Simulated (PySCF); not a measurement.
NMR shielding calculation, with input and output: PO₂ (charge +1)

The run: NMR shielding calculation of PO₂, charge +1, SMILES O=[P+]=O. Method and program: GIAO PBE0/pcSseg-1 NMR shielding, non-relativistic, gas phase (PySCF 2.14.0).

The geometry comes from this level: GFN2-xTB. Figures and captions count atoms from 1; the log counts them from 0 in places.

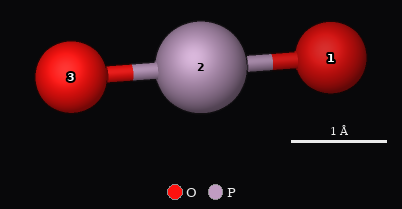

**Figure 1.** The structure (ball-and-stick view, seen at a tilt; atoms are numbered from 1 in the order of the input). Bond lengths as drawn: O–P 1.41 Å.

**The input**
```
{"job": {"kind": "nmr", "xc": "PBE0", "basis": "pcSseg-1", "pop": false}, "charge": 1, "multiplicity": 1}
O     -1.366093     0.393676    -0.006140
P      0.003832     0.069789    -0.004167
O      1.373743    -0.254111    -0.002247
```

The first line tells a small driver script what to run in PySCF; the rest is the geometry in Å.

Launch command:
```bash
OMP_NUM_THREADS=1 python <driver script> task.json out
```

**Log**
```
coarse grid: 3800 points
cycle   1  E = -490.7969267593  dE =  1.258e+00  |g| = 1.012e+00  |ddm| = 2.190e+00
cycle   2  E = -490.0325604613  dE =  7.644e-01  |g| = 2.228e+00  |ddm| = 2.284e+00
cycle   3  E = -491.0205336983  dE = -9.880e-01  |g| = 4.405e-02  |ddm| = 1.490e+00
cycle   4  E = -491.0207825633  dE = -2.489e-04  |g| = 2.385e-02  |ddm| = 4.894e-02
cycle   5  E = -491.0208668012  dE = -8.424e-05  |g| = 3.749e-03  |ddm| = 1.154e-02
cycle   6  E = -491.0208697680  dE = -2.967e-06  |g| = 3.463e-04  |ddm| = 3.518e-03
final grid: 34344 points
cycle   7  E = -491.0604772824  dE =  3.024e-06  |g| = 9.582e-03  |ddm| = 9.477e-03
cycle   8  E = -491.0604244758  dE =  5.281e-05  |g| = 1.943e-02  |ddm| = 1.518e-02
cycle   9  E = -491.0604925169  dE = -6.804e-05  |g| = 1.219e-03  |ddm| = 1.149e-02
cycle  10  E = -491.0604926573  dE = -1.404e-07  |g| = 8.742e-04  |ddm| = 1.043e-03
cycle  11  E = -491.0604928074  dE = -1.501e-07  |g| = 4.646e-05  |ddm| = 4.634e-04
cycle  12  E = -491.0604928078  dE = -4.344e-10  |g| = 2.954e-06  |ddm| = 3.271e-05
```

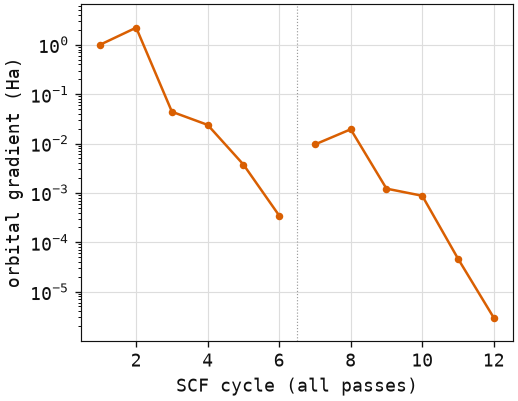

**Figure 2.** Convergence of the self-consistent field: orbital gradient against the SCF cycle. The dotted line marks the change from a coarse to the final integration grid. The first 6 cycles use a coarse grid, the final grid takes over at cycle 7, and the field converges after 12 cycles in all.

```
converged SCF energy = -491.0604928078

GIAO shielding tensors (ppm)
atom      isotropic    diamagn.    paramagn.     s11        s22        s33       span
  0 O      122.314     389.705    -267.391    -24.117    -24.115    415.174    439.291
  1 P      235.335     969.525    -734.190   -130.592   -130.588    967.184   1097.777
  2 O      122.315     389.705    -267.390    -24.115    -24.113    415.174    439.289
```

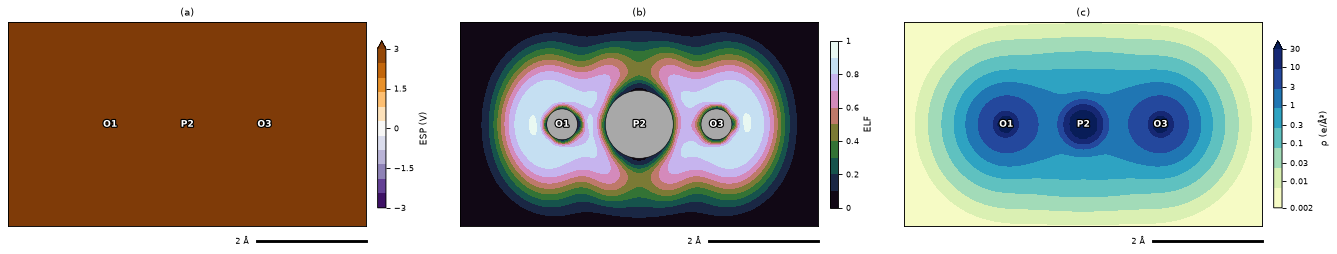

**Figure 3.** (a) electrostatic potential; (b) electron localisation function; (c) electron density on a plane that holds the molecular axis. Grey discs, where drawn, cover atomic cores. The potential has no marked negative region in this plane.

**Summary**

| quantity | value |
| --- | --- |
| outcome | converged |
| total energy | −491.060493 hartree |
| HOMO | −19.61 eV |
| LUMO | −12.42 eV |
| isotropic shielding, O | 122.3 ppm |
| isotropic shielding, P | 235.3 ppm |
| hardware | 1 CPU thread, shared host |
| wall time | 1.9 s |
| peak memory | 0.26 GiB |

**Notes**

Settings chosen away from the usual ones: PBE0/pcSseg-1.

Hardware used: one thread of Arm Neoverse V1. The machine was shared with other jobs.
